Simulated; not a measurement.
Molecular dynamics of CH$_{5}$FSi (part 1 of 3)

CH$_{5}$FSi, computed with RKS B3LYP-D4/6-31G*.

It belongs to a series of runs on one base structure; here: dynamics from the start. Figures and captions count atoms from 1; the log counts them from 0 in places.

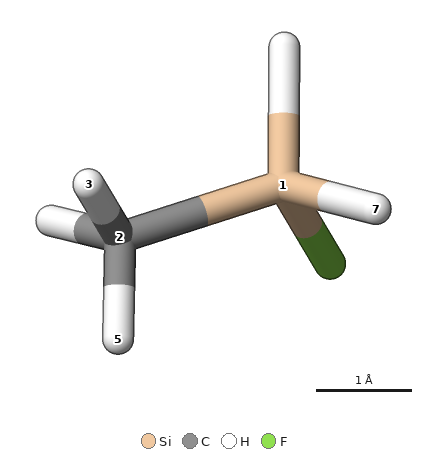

Figure 1. The starting structure (stick view, seen at a tilt; atoms are numbered from 1 in the order of the input).

### Input
```yaml
crystal:
  periodic: [false, false, false]
  atoms:
    - { symbol: Si, position_ang: [-0.007173, -0.003576, 0.004372] }
    - { symbol: C, position_ang: [0.005907, 0.000463, 1.874589] }
    - { symbol: H, position_ang: [-1.017226, -0.102425, 2.257607] }
    - { symbol: H, position_ang: [0.598249, -0.830199, 2.27374] }
    - { symbol: H, position_ang: [0.419972, 0.93396, 2.271217] }
    - { symbol: F, position_ang: [1.502403, 0.149566, -0.558094] }
    - { symbol: H, position_ang: [-0.812187, 1.133366, -0.518719] }
    - { symbol: H, position_ang: [-0.565945, -1.281156, -0.515112] }
basis:
  gaussian: { orbitals: "6-31G*" }
hamiltonian:
  xc: b3lyp
  dispersion: d4
md:
  timestep: 0.5
  n_steps: 64
  ensemble: nvt_langevin
  temperature: 1000.0
  initial_velocities: maxwell_boltzmann
  seed: 75024
  friction: 0.01
```

Command:
```bash
dft run input.yaml --threads 1 --pin off --max-ram 2048MiB --backend cpu --events-out ev --progress --plain --runs-dir out
```

### Log
```
Engine: dft, aarch64-unknown-linux-gnu
Functional definition: B3LYP
  parameter a0 = 0.2
  parameter ax = 0.72
  parameter ac = 0.81
  exchange = (1 - a0 - ax)*slater_x + ax*b88_x + a0*exact_x
  correlation = (1 - ac)*vwn_rpa_c + ac*lyp_c
643 factors; integrals over basis functions are off by at most 4.4e-4 eV
mean field evaluation 1: about -11710.0773 eV, gradient 4.9e1 eV
mean field evaluation 2: about -11707.2560 eV, gradient 6.1e1 eV
mean field evaluation 4: about -11714.8408 eV, gradient 2.5e0 eV
mean field evaluation 8: about -11714.8629 eV, gradient 2.5e-2 eV
mean field -11714.86291560 eV, -430.5132715289 hartree, gradient 2.5e-5 eV, S^2 0.000000; 0 other end points of the search recorded, 0 dependent functions left out
the calculation of the forces begins
reference -11714.86311516 eV, -430.5132788627 hartree; 17, 17 occupied and 42, 42 virtual orbitals, 643 factors
md step     0: t =     0.00 fs  T =   875.0 K  F+E_penalty+E_count = -11715.03946867 eV  E_kin = 0.904820 eV  (23 SCF iters)
these checks for a lower state are left out or cut short: starts, cluster_reference, orbital_swaps, neighbouring_geometries, increment
643 factors; integrals over basis functions are off by at most 4.5e-4 eV
mean field evaluation 16: about -11714.8363 eV, gradient 4.5e-3 eV
mean field -11714.84625220 eV, -430.5126591602 hartree, gradient 4.5e-5 eV, S^2 0.000000; 0 other end points of the search recorded, 0 dependent functions left out
[... from here on the field's lines of each further geometry are left out, up to the last ...]
md step     1: t =     0.50 fs  T =   862.5 K  F+E_penalty+E_count = -11715.02273440 eV  E_kin = 0.891856 eV  (24 SCF iters, 3 dispersion substeps)
md step     2: t =     1.00 fs  T =   815.6 K  F+E_penalty+E_count = -11714.97649647 eV  E_kin = 0.843364 eV  (23 SCF iters, 3 dispersion substeps)
md step     3: t =     1.50 fs  T =   686.8 K  F+E_penalty+E_count = -11714.91630105 eV  E_kin = 0.710244 eV  (23 SCF iters, 3 dispersion substeps)
md step     4: t =     2.00 fs  T =   585.8 K  F+E_penalty+E_count = -11714.86027004 eV  E_kin = 0.605720 eV  (24 SCF iters, 3 dispersion substeps)
md step     5: t =     2.50 fs  T =   545.8 K  F+E_penalty+E_count = -11714.81911595 eV  E_kin = 0.564410 eV  (24 SCF iters, 3 dispersion substeps)
md step     6: t =     3.00 fs  T =   485.1 K  F+E_penalty+E_count = -11714.79569698 eV  E_kin = 0.501596 eV  (24 SCF iters, 3 dispersion substeps)
md step     7: t =     3.50 fs  T =   474.1 K  F+E_penalty+E_count = -11714.78975172 eV  E_kin = 0.490289 eV  (24 SCF iters, 3 dispersion substeps)
md step     8: t =     4.00 fs  T =   531.3 K  F+E_penalty+E_count = -11714.80027766 eV  E_kin = 0.549431 eV  (24 SCF iters, 3 dispersion substeps)
md step     9: t =     4.50 fs  T =   539.5 K  F+E_penalty+E_count = -11714.81518247 eV  E_kin = 0.557857 eV  (24 SCF iters, 3 dispersion substeps)
md step    10: t =     5.00 fs  T =   611.2 K  F+E_penalty+E_count = -11714.82155022 eV  E_kin = 0.632072 eV  (24 SCF iters, 3 dispersion substeps)
md step    11: t =     5.50 fs  T =   580.9 K  F+E_penalty+E_count = -11714.81486872 eV  E_kin = 0.600683 eV  (24 SCF iters, 3 dispersion substeps)
md step    12: t =     6.00 fs  T =   614.6 K  F+E_penalty+E_count = -11714.79668449 eV  E_kin = 0.635579 eV  (24 SCF iters, 3 dispersion substeps)
md step    13: t =     6.50 fs  T =   622.8 K  F+E_penalty+E_count = -11714.76381163 eV  E_kin = 0.644041 eV  (24 SCF iters, 3 dispersion substeps)
md step    14: t =     7.00 fs  T =   650.4 K  F+E_penalty+E_count = -11714.72191602 eV  E_kin = 0.672539 eV  (24 SCF iters, 3 dispersion substeps)
md step    15: t =     7.50 fs  T =   608.9 K  F+E_penalty+E_count = -11714.67931286 eV  E_kin = 0.629638 eV  (24 SCF iters, 3 dispersion substeps)
md step    16: t =     8.00 fs  T =   633.6 K  F+E_penalty+E_count = -11714.64650440 eV  E_kin = 0.655166 eV  (24 SCF iters, 3 dispersion substeps)
md step    17: t =     8.50 fs  T =   633.7 K  F+E_penalty+E_count = -11714.63491352 eV  E_kin = 0.655334 eV  (24 SCF iters, 3 dispersion substeps)
md step    18: t =     9.00 fs  T =   596.3 K  F+E_penalty+E_count = -11714.64883394 eV  E_kin = 0.616590 eV  (24 SCF iters, 3 dispersion substeps)
md step    19: t =     9.50 fs  T =   583.9 K  F+E_penalty+E_count = -11714.68253446 eV  E_kin = 0.603822 eV  (23 SCF iters, 3 dispersion substeps)
md step    20: t =    10.00 fs  T =   619.9 K  F+E_penalty+E_count = -11714.72320165 eV  E_kin = 0.640997 eV  (24 SCF iters, 3 dispersion substeps)
md step    21: t =    10.50 fs  T =   641.2 K  F+E_penalty+E_count = -11714.75907383 eV  E_kin = 0.663024 eV  (23 SCF iters, 3 dispersion substeps)
md step    22: t =    11.00 fs  T =   690.5 K  F+E_penalty+E_count = -11714.78139866 eV  E_kin = 0.713999 eV  (23 SCF iters, 3 dispersion substeps)
md step    23: t =    11.50 fs  T =   744.8 K  F+E_penalty+E_count = -11714.78646325 eV  E_kin = 0.770133 eV  (23 SCF iters, 3 dispersion substeps)
md step    24: t =    12.00 fs  T =   745.9 K  F+E_penalty+E_count = -11714.77112090 eV  E_kin = 0.771326 eV  (24 SCF iters, 3 dispersion substeps)
md step    25: t =    12.50 fs  T =   715.1 K  F+E_penalty+E_count = -11714.73751469 eV  E_kin = 0.739504 eV  (24 SCF iters, 3 dispersion substeps)
md step    26: t =    13.00 fs  T =   715.2 K  F+E_penalty+E_count = -11714.69516460 eV  E_kin = 0.739570 eV  (24 SCF iters, 3 dispersion substeps)
md step    27: t =    13.50 fs  T =   650.3 K  F+E_penalty+E_count = -11714.65637401 eV  E_kin = 0.672472 eV  (24 SCF iters, 3 dispersion substeps)
md step    28: t =    14.00 fs  T =   676.1 K  F+E_penalty+E_count = -11714.62904875 eV  E_kin = 0.699129 eV  (24 SCF iters, 3 dispersion substeps)
md step    29: t =    14.50 fs  T =   643.6 K  F+E_penalty+E_count = -11714.61340311 eV  E_kin = 0.665497 eV  (24 SCF iters, 3 dispersion substeps)
md step    30: t =    15.00 fs  T =   683.6 K  F+E_penalty+E_count = -11714.61444954 eV  E_kin = 0.706884 eV  (24 SCF iters, 3 dispersion substeps)
md step    31: t =    15.50 fs  T =   730.9 K  F+E_penalty+E_count = -11714.63105409 eV  E_kin = 0.755778 eV  (24 SCF iters, 3 dispersion substeps)
md step    32: t =    16.00 fs  T =   774.6 K  F+E_penalty+E_count = -11714.65248123 eV  E_kin = 0.801004 eV  (24 SCF iters, 3 dispersion substeps)
md step    33: t =    16.50 fs  T =   776.7 K  F+E_penalty+E_count = -11714.67506113 eV  E_kin = 0.803189 eV  (24 SCF iters, 3 dispersion substeps)
md step    34: t =    17.00 fs  T =   749.7 K  F+E_penalty+E_count = -11714.69566923 eV  E_kin = 0.775219 eV  (24 SCF iters, 3 dispersion substeps)
md step    35: t =    17.50 fs  T =   777.2 K  F+E_penalty+E_count = -11714.71162163 eV  E_kin = 0.803654 eV  (24 SCF iters, 3 dispersion substeps)
md step    36: t =    18.00 fs  T =   863.4 K  F+E_penalty+E_count = -11714.72477345 eV  E_kin = 0.892857 eV  (24 SCF iters, 3 dispersion substeps)
md step    37: t =    18.50 fs  T =   888.8 K  F+E_penalty+E_count = -11714.73177439 eV  E_kin = 0.919133 eV  (24 SCF iters, 3 dispersion substeps)
md step    38: t =    19.00 fs  T =   927.3 K  F+E_penalty+E_count = -11714.73139173 eV  E_kin = 0.958909 eV  (23 SCF iters, 3 dispersion substeps)
md step    39: t =    19.50 fs  T =   959.7 K  F+E_penalty+E_count = -11714.73733806 eV  E_kin = 0.992440 eV  (24 SCF iters, 3 dispersion substeps)
md step    40: t =    20.00 fs  T =   960.7 K  F+E_penalty+E_count = -11714.76395310 eV  E_kin = 0.993480 eV  (23 SCF iters, 3 dispersion substeps)
md step    41: t =    20.50 fs  T =   988.9 K  F+E_penalty+E_count = -11714.80268314 eV  E_kin = 1.022558 eV  (23 SCF iters, 3 dispersion substeps)
md step    42: t =    21.00 fs  T =  1077.3 K  F+E_penalty+E_count = -11714.84218629 eV  E_kin = 1.114038 eV  (23 SCF iters, 3 dispersion substeps)
md step    43: t =    21.50 fs  T =  1037.4 K  F+E_penalty+E_count = -11714.86821265 eV  E_kin = 1.072739 eV  (23 SCF iters, 3 dispersion substeps)
md step    44: t =    22.00 fs  T =  1097.6 K  F+E_penalty+E_count = -11714.87356148 eV  E_kin = 1.134972 eV  (24 SCF iters, 3 dispersion substeps)
md step    45: t =    22.50 fs  T =  1048.4 K  F+E_penalty+E_count = -11714.86024173 eV  E_kin = 1.084134 eV  (24 SCF iters, 3 dispersion substeps)
md step    46: t =    23.00 fs  T =  1067.7 K  F+E_penalty+E_count = -11714.82972372 eV  E_kin = 1.104057 eV  (24 SCF iters, 3 dispersion substeps)
md step    47: t =    23.50 fs  T =  1026.2 K  F+E_penalty+E_count = -11714.78694178 eV  E_kin = 1.061140 eV  (23 SCF iters, 3 dispersion substeps)
md step    48: t =    24.00 fs  T =   996.7 K  F+E_penalty+E_count = -11714.73848975 eV  E_kin = 1.030617 eV  (23 SCF iters, 3 dispersion substeps)
md step    49: t =    24.50 fs  T =   925.5 K  F+E_penalty+E_count = -11714.69486228 eV  E_kin = 0.957077 eV  (24 SCF iters, 3 dispersion substeps)
md step    50: t =    25.00 fs  T =   902.4 K  F+E_penalty+E_count = -11714.66548245 eV  E_kin = 0.933181 eV  (23 SCF iters, 3 dispersion substeps)
md step    51: t =    25.50 fs  T =   871.9 K  F+E_penalty+E_count = -11714.65305086 eV  E_kin = 0.901606 eV  (24 SCF iters, 3 dispersion substeps)
md step    52: t =    26.00 fs  T =   868.6 K  F+E_penalty+E_count = -11714.65045229 eV  E_kin = 0.898164 eV  (24 SCF iters, 3 dispersion substeps)
md step    53: t =    26.50 fs  T =   892.4 K  F+E_penalty+E_count = -11714.64779234 eV  E_kin = 0.922814 eV  (24 SCF iters, 3 dispersion substeps)
md step    54: t =    27.00 fs  T =   948.3 K  F+E_penalty+E_count = -11714.65026779 eV  E_kin = 0.980586 eV  (24 SCF iters, 3 dispersion substeps)
md step    55: t =    27.50 fs  T =   989.3 K  F+E_penalty+E_count = -11714.65694965 eV  E_kin = 1.022984 eV  (24 SCF iters, 3 dispersion substeps)
md step    56: t =    28.00 fs  T =  1035.9 K  F+E_penalty+E_count = -11714.65894234 eV  E_kin = 1.071189 eV  (24 SCF iters, 3 dispersion substeps)
md step    57: t =    28.50 fs  T =  1071.6 K  F+E_penalty+E_count = -11714.65265744 eV  E_kin = 1.108171 eV  (24 SCF iters, 3 dispersion substeps)
md step    58: t =    29.00 fs  T =  1076.8 K  F+E_penalty+E_count = -11714.63894192 eV  E_kin = 1.113448 eV  (23 SCF iters, 3 dispersion substeps)
md step    59: t =    29.50 fs  T =  1062.2 K  F+E_penalty+E_count = -11714.61939911 eV  E_kin = 1.098420 eV  (24 SCF iters, 3 dispersion substeps)
md step    60: t =    30.00 fs  T =   978.0 K  F+E_penalty+E_count = -11714.60027684 eV  E_kin = 1.011325 eV  (23 SCF iters, 3 dispersion substeps)
md step    61: t =    30.50 fs  T =   978.0 K  F+E_penalty+E_count = -11714.59033134 eV  E_kin = 1.011299 eV  (23 SCF iters, 3 dispersion substeps)
md step    62: t =    31.00 fs  T =   961.7 K  F+E_penalty+E_count = -11714.59703388 eV  E_kin = 0.994460 eV  (22 SCF iters, 3 dispersion substeps)
md step    63: t =    31.50 fs  T =  1029.0 K  F+E_penalty+E_count = -11714.62382019 eV  E_kin = 1.064104 eV  (23 SCF iters, 3 dispersion substeps)
the calculation of the forces begins
reference -11714.49466960 eV, -430.4997387382 hartree; 17, 17 occupied and 42, 42 virtual orbitals, 643 factors
643 factors; integrals over basis functions are off by at most 5.6e-4 eV
mean field evaluation 384: about -11706.7896 eV, gradient 6.2e1 eV
mean field -11714.49446875 eV, -430.4997313569 hartree, gradient 4.1e-5 eV, S^2 0.000000; 1 other end points of the search recorded, 0 dependent functions left out
the calculation of the forces begins
reference -11714.49466960 eV, -430.4997387382 hartree; 17, 17 occupied and 42, 42 virtual orbitals, 643 factors
md step    64: t =    32.00 fs  T =  1119.1 K  F+E_penalty+E_count = -11714.67175750 eV  E_kin = 1.157188 eV  (23 SCF iters, 3 dispersion substeps)
```

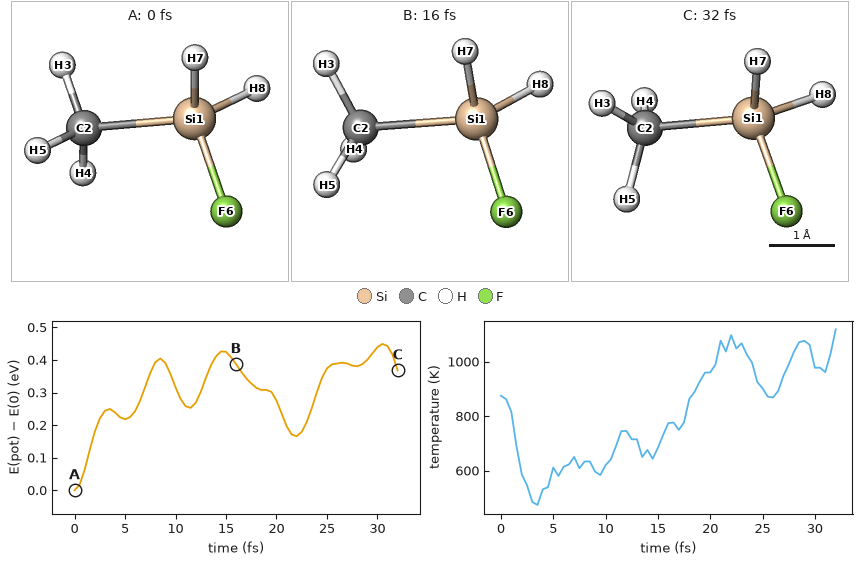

Figure 2. Frames of the molecular dynamics (ball-and-stick, seen at a tilt) above the curves, on which the letters mark them. The trajectory kept here has 65 frames over 32 fs. The temperature starts at 875 K, ranges from 474 to 1119 K and averages 961 K over the second half. The potential energy ends 0.368 eV above its first value. After an unweighted best fit of the last frame on the first, the root-mean-square displacement is 0.62 Å.

```
Total energy: -11714.67195836 eV, -430.5062539797 hartree
Atom 0 at    -0.093087     0.130533     0.025963 Å, force     1.205228     1.410604    -2.128829 eV/Å
Atom 1 at     0.087783    -0.193373     1.811871 Å, force     2.711269    -0.339932    -0.571132 eV/Å
Atom 2 at     0.074149     0.746047     2.301951 Å, force    -0.740724     0.924041     0.987024 eV/Å
Atom 3 at    -0.622408    -0.923179     2.094982 Å, force    -0.770158    -0.702322     1.035548 eV/Å
Atom 4 at     1.163760    -0.527459     2.004332 Å, force    -1.369540    -0.163618    -0.278054 eV/Å
Atom 5 at     1.367196     0.046537    -0.726354 Å, force    -0.375531    -0.078064     0.465586 eV/Å
Atom 6 at    -0.516165     1.574576    -0.282551 Å, force    -0.132537    -0.732257     0.363510 eV/Å
Atom 7 at    -0.906874    -0.807742    -0.751967 Å, force    -0.528008    -0.318452     0.126346 eV/Å
Dipole moment:    -0.256073    -0.064490     0.388668 e Å
```

### Trajectory as extended XYZ (Å, eV, eV/Å), 54 of the 65 frames kept, from step=0 to step=64
```
8
Properties=species:S:1:pos:R:3:forces:R:3 step=0 time_fs=0.0 energy=-11715.03947 temperature=875.0
Si   -0.0072   -0.0036    0.0044    0.0026   0.0003   0.0008
C     0.0059    0.0005    1.8746   -0.0010  -0.0005  -0.0015
H    -1.0172   -0.1024    2.2576    0.0004   0.0002  -0.0004
H     0.5982   -0.8302    2.2737    0.0000   0.0007   0.0001
H     0.4200    0.9340    2.2712   -0.0002  -0.0005   0.0002
F     1.5024    0.1496   -0.5581   -0.0018  -0.0003  -0.0002
H    -0.8122    1.1334   -0.5187    0.0000   0.0007   0.0006
H    -0.5659   -1.2812   -0.5151    0.0001  -0.0007   0.0004
8
Properties=species:S:1:pos:R:3:forces:R:3 step=1 time_fs=0.5 energy=-11715.02273 temperature=862.5
Si   -0.0084   -0.0024    0.0021    0.0150  -0.0791   0.2527
C     0.0133    0.0015    1.8804   -0.8530  -0.6154  -0.0349
H    -1.0356   -0.0806    2.2710    0.6852   0.0413  -0.2831
H     0.5818   -0.8522    2.2828   -0.0634   0.2306  -0.0486
H     0.4274    0.9251    2.2600    0.2519   0.3560   0.2322
F     1.5021    0.1470   -0.5603   -0.0489   0.0074  -0.0236
H    -0.8209    1.1338   -0.4976   -0.0049   0.0751  -0.0671
H    -0.5789   -1.2753   -0.5129    0.0182  -0.0158  -0.0276
8
Properties=species:S:1:pos:R:3:forces:R:3 step=2 time_fs=1.0 energy=-11714.97650 temperature=815.6
Si   -0.0095   -0.0010   -0.0002   -0.0073  -0.1441   0.4853
C     0.0201    0.0017    1.8856   -1.5499  -1.2430  -0.0671
H    -1.0522   -0.0582    2.2836    1.2323   0.0399  -0.5146
H     0.5658   -0.8759    2.2929   -0.1511   0.5244  -0.1282
H     0.4337    0.9168    2.2490    0.5122   0.7084   0.4567
F     1.5019    0.1446   -0.5620   -0.0904   0.0131  -0.0511
H    -0.8302    1.1356   -0.4770    0.0091   0.1268  -0.1226
H    -0.5942   -1.2690   -0.5096    0.0450  -0.0255  -0.0585
8
Properties=species:S:1:pos:R:3:forces:R:3 step=4 time_fs=2.0 energy=-11714.86027 temperature=585.8
Si   -0.0116    0.0023   -0.0044   -0.1557  -0.1927   0.8528
C     0.0314    0.0007    1.8947   -2.3260  -2.0677  -0.0957
H    -1.0726   -0.0153    2.3010    1.8450  -0.0310  -0.7782
H     0.5353   -0.9211    2.3131   -0.2950   1.1166  -0.3048
H     0.4491    0.9083    2.2335    0.8534   1.0442   0.7250
F     1.5013    0.1400   -0.5640   -0.1565   0.0230  -0.1105
H    -0.8521    1.1439   -0.4408    0.1154   0.1235  -0.1802
H    -0.6281   -1.2560   -0.5028    0.1194  -0.0159  -0.1083
8
Properties=species:S:1:pos:R:3:forces:R:3 step=5 time_fs=2.5 energy=-11714.81912 temperature=545.8
Si   -0.0124    0.0039   -0.0065   -0.2898  -0.1725   1.0026
C     0.0353   -0.0004    1.8990   -2.4191  -2.0866  -0.0764
H    -1.0777    0.0038    2.3042    1.9943  -0.0674  -0.8239
H     0.5210   -0.9399    2.3206   -0.3292   1.3366  -0.3635
H     0.4627    0.9095    2.2294    0.8417   0.8864   0.7205
F     1.5006    0.1378   -0.5646   -0.1654   0.0255  -0.1466
H    -0.8632    1.1507   -0.4249    0.1996   0.0744  -0.1895
H    -0.6468   -1.2491   -0.5012    0.1680   0.0036  -0.1232
```

The B3LYP-D4/6-31G* dynamics run behind this (8 atoms in its input) took 3 min on one thread of Arm Neoverse N1, with a peak memory of 0.1 GiB. The host was shared, and the program was a development build.
